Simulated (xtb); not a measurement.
## Run report: C3H4ClFSi, energy and gradient calculation

System: C3H4ClFSi, SMILES C#C[SiH2]C(F)Cl.
Method: GFN0-xTB (xtb 6.7.1).

The geometry comes from this level: GFN2-xTB.

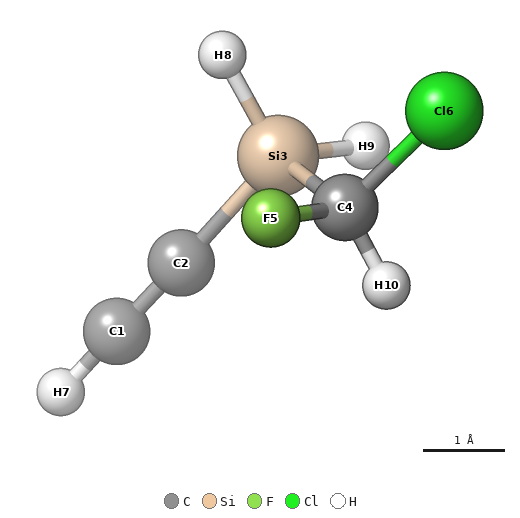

Figure 1. The structure as given in the input (ball-and-stick view, seen at a tilt; atoms are numbered from 1 in the order of the input). Bond lengths as drawn: C–C 1.20 Å, C–Cl 1.79 Å, C–F 1.36 Å, C–H 1.05 to 1.09 Å, C–Si 1.85 to 1.94 Å and H–Si 1.46 Å.

### The input (struc.xyz)
```
10
C3H4ClFSi
C     -0.58228    -2.55241    -0.52755
C     -0.13856    -1.54764    -0.03683
Si     0.57594    -0.01409     0.70411
C     -0.22310     1.44394    -0.28820
F      0.13260     1.40532    -1.60505
Cl     0.36483     2.99057     0.39546
H     -0.98028    -3.42542    -0.96001
H      2.01866     0.05551     0.49091
H      0.14782     0.15724     2.09131
H     -1.31563     1.48698    -0.26415
```

Run on 1 thread of Intel Xeon @ 2.50GHz (Skylake/Cascade Lake), 16 GiB of memory available, shared host.

Launched with:
```bash
xtb struc.xyz -u 0 --gfn 0 --grad > struc.out
```

### What the program printed
```
* xtb version 6.7.1
   ID    Z sym.   atoms
    1    6 C      1, 2, 4
    2   14 Si     3
    3    9 F      5
    4   17 Cl     6
    5    1 H      7-10

           -------------------------------------------------
          |                Calculation Setup                |
           -------------------------------------------------

          program call               : xtb struc.xyz -u 0 --gfn 0 --grad
          coordinate file            : struc.xyz
          omp threads                :                     1

           -------------------------------------------------
          |                 G F N 0 - x T B                 |
           -------------------------------------------------

      * Hamiltonian:
        H0-scaling (s, p, d)           2.000000    2.486800    2.270000
        zeta-weighting                 1.000000
      * Dispersion:
        s8                             2.850000
        a1                             0.800000
        a2                             4.600000
        s9                             0.000000
      * Repulsion:
        kExp                           1.500000
        rExp                           1.000000
      * Coulomb:
        alpha                          0.000000
        third order                    atomic
        anisotropic                    false
      * Polar bond correction:
        rad-shift                      0.053700
        strength                      -0.012900
        en-exp                         3.484700
        en-scale                       0.509700

          ...................................................
          :                      SETUP                      :
          :.................................................:
          :  # basis functions                  44          :
          :  # atomic orbitals                  42          :
          :  # shells                           22          :
          :  # electrons                        34          :
          :  electronic temp.          300.0000000     K    :
          :  accuracy                    1.0000000          :
          :  -> integral cutoff          0.2500000E+02      :
          :  -> integral neglect         0.1000000E-07      :
          ...................................................
  Checking positiv definite overlap ...  done.

         #    Occupation            Energy/Eh            Energy/eV
      -------------------------------------------------------------
         1        2.0000           -0.9723024             -26.4577
       ...           ...                  ...                  ...
        11        2.0000           -0.4704479             -12.8015
        12        2.0000           -0.4610913             -12.5469
        13        2.0000           -0.4603130             -12.5258
        14        2.0000           -0.4457124             -12.1285
        15        2.0000           -0.4425847             -12.0433
        16        2.0000           -0.4337471             -11.8029
        17        2.0000           -0.4043188             -11.0021 (HOMO)
        18                         -0.2604173              -7.0863 (LUMO)
        19                         -0.2586228              -7.0375
        20                         -0.2261963              -6.1551
        21                         -0.2096067              -5.7037
        22                         -0.1946411              -5.2965
       ...                                ...                  ...
        42                          1.2646548              34.4130
      -------------------------------------------------------------
                  HL-Gap            0.1439015 Eh            3.9158 eV
             Fermi-level            0.0000000 Eh            0.0000 eV

 EHT (total)                   0 d,  0 h,  0 min,  0.004 sec
 EHT setup                      ...        0 min,  0.000 sec (  1.667%)
 Coordination number            ...        0 min,  0.000 sec (  0.710%)
 EEQ model density              ...        0 min,  0.000 sec (  1.008%)
 D4 Dispersion                  ...        0 min,  0.000 sec (  3.258%)
 Integral evaluation            ...        0 min,  0.001 sec ( 33.654%)
 Cholesky factorization         ...        0 min,  0.000 sec (  1.187%)
 Zeroth order Hamiltonian       ...        0 min,  0.000 sec ( 12.896%)
 Gradient calculation           ...        0 min,  0.002 sec ( 43.320%)

         :::::::::::::::::::::::::::::::::::::::::::::::::::::
         ::                     SUMMARY                     ::
         :::::::::::::::::::::::::::::::::::::::::::::::::::::
         :: total energy             -18.467874343739 Eh    ::
         :: gradient norm              0.028038950332 Eh/a0 ::
         :: HOMO-LUMO gap              3.915758490621 eV    ::
         ::.................................................::
         :: H0 energy                -18.586509706613 Eh    ::
         :: repulsion energy           0.214004423684 Eh    ::
         :: electrostat energy        -0.079769516959 Eh    ::
         :: -> Gsolv                   0.000000000000 Eh    ::
         ::    -> Gsasa                0.000000000000 Eh    ::
         ::    -> Gshift               0.000000000000 Eh    ::
         :: dispersion energy         -0.002942174875 Eh    ::
         :: short-range corr.         -0.012657368976 Eh    ::
         :: add. restraining           0.000000000000 Eh    ::
         :: total charge               0.000000000000 e     ::
         :::::::::::::::::::::::::::::::::::::::::::::::::::::

           -------------------------------------------------
          |                Property Printout                |
           -------------------------------------------------

    * Orbital Energies and Occupations

         #    Occupation            Energy/Eh            Energy/eV
      -------------------------------------------------------------
         1        2.0000           -0.9723024             -26.4577
       ...           ...                  ...                  ...
         5        2.0000           -0.5804737             -15.7955
         6        2.0000           -0.5711448             -15.5416
         7        2.0000           -0.5232155             -14.2374
         8        2.0000           -0.4876375             -13.2693
         9        2.0000           -0.4803072             -13.0698
        10        2.0000           -0.4758590             -12.9488
        11        2.0000           -0.4704479             -12.8015
        12        2.0000           -0.4610913             -12.5469
        13        2.0000           -0.4603130             -12.5258
        14        2.0000           -0.4457124             -12.1285
        15        2.0000           -0.4425847             -12.0433
        16        2.0000           -0.4337471             -11.8029
        17        2.0000           -0.4043188             -11.0021 (HOMO)
        18                         -0.2604173              -7.0863 (LUMO)
        19                         -0.2586228              -7.0375
        20                         -0.2261963              -6.1551
        21                         -0.2096067              -5.7037
        22                         -0.1946411              -5.2965
        23                         -0.1779301              -4.8417
        24                         -0.1191490              -3.2422
        25                         -0.1159942              -3.1564
        26                         -0.0962866              -2.6201
        27                         -0.0844380              -2.2977
        28                         -0.0763661              -2.0780
       ...                                ...                  ...
        42                          1.2646548              34.4130
      -------------------------------------------------------------
                  HL-Gap            0.1439015 Eh            3.9158 eV
             Fermi-level            0.0000000 Eh            0.0000 eV

     #   Z          covCN         q      C6AA      α(0)
     1   6 C        1.910    -0.132    35.390     9.596
     2   6 C        1.862    -0.214    38.055     9.953
     3  14 Si       3.678     0.509   137.166    21.657
     4   6 C        3.462     0.062    23.747     7.370
     5   9 F        0.814    -0.210    11.385     3.886
     6  17 Cl       0.996    -0.185   102.946    15.510
     7   1 H        0.928     0.169     1.272     1.764
     8   1 H        0.919    -0.040     3.867     3.076
     9   1 H        0.919    -0.058     4.282     3.236
    10   1 H        0.924     0.098     1.800     2.098

 Mol. C6AA /au·bohr⁶  :       2343.452624
 Mol. C8AA /au·bohr⁸  :      84488.881827
 Mol. α(0) /au        :         78.146884

Wiberg/Mayer (AO) data.
largest (>0.10) Wiberg bond orders for each atom

 ---------------------------------------------------------------------------
     #   Z sym  total        # sym  WBO       # sym  WBO       # sym  WBO
 ---------------------------------------------------------------------------
     1   6 C    3.961 --     2 C    2.873     7 H    0.962     3 Si   0.116
     2   6 C    3.816 --     1 C    2.873     3 Si   0.896
     3  14 Si   3.795 --     2 C    0.896     8 H    0.885     9 H    0.884
                             4 C    0.858     1 C    0.116
     4   6 C    3.709 --    10 H    0.947     6 Cl   0.944     5 F    0.915
                             3 Si   0.858
     5   9 F    1.043 --     4 C    0.915
     6  17 Cl   1.074 --     4 C    0.944
     7   1 H    0.986 --     1 C    0.962
     8   1 H    0.921 --     3 Si   0.885
     9   1 H    0.920 --     3 Si   0.884
    10   1 H    1.018 --     4 C    0.947
 ---------------------------------------------------------------------------

Topologies differ in total number of bonds
Writing topology from bond orders to xtbtopo.mol

 dipole moment from electron density (au)
     X       Y       Z
  -0.3931  -0.7270   0.5106  total (Debye):    2.469

           -------------------------------------------------
          | TOTAL ENERGY              -18.467874343739 Eh   |
          | GRADIENT NORM               0.028038950332 Eh/α |
          | HOMO-LUMO GAP               3.915758490621 eV   |
           -------------------------------------------------

------------------------------------------------------------------------
------------------------------------------------------------------------
 total:
 *  cpu-time:     0 d,  0 h,  0 min,  0.015 sec
 * ratio c/w:     1.000 speedup
 SCF:
 *  cpu-time:     0 d,  0 h,  0 min,  0.004 sec
 * ratio c/w:     1.000 speedup
```

### Standard error
```
normal termination of xtb
```

### Key numbers

```json
{"quantity": "outcome", "value": "converged"}
{"quantity": "electrons treated", "value": "34"}
{"quantity": "total energy", "value": "−18.467874 hartree"}
{"quantity": "dispersion energy", "value": "−0.002942 hartree"}
{"quantity": "basis functions", "value": "44"}
{"quantity": "largest force", "value": "0.972 eV/Å"}
{"quantity": "HOMO", "value": "−11.00 eV"}
{"quantity": "LUMO", "value": "−7.09 eV"}
{"quantity": "dipole moment", "value": "2.47 D"}
{"quantity": "peak memory", "value": "0.071 GiB"}
```
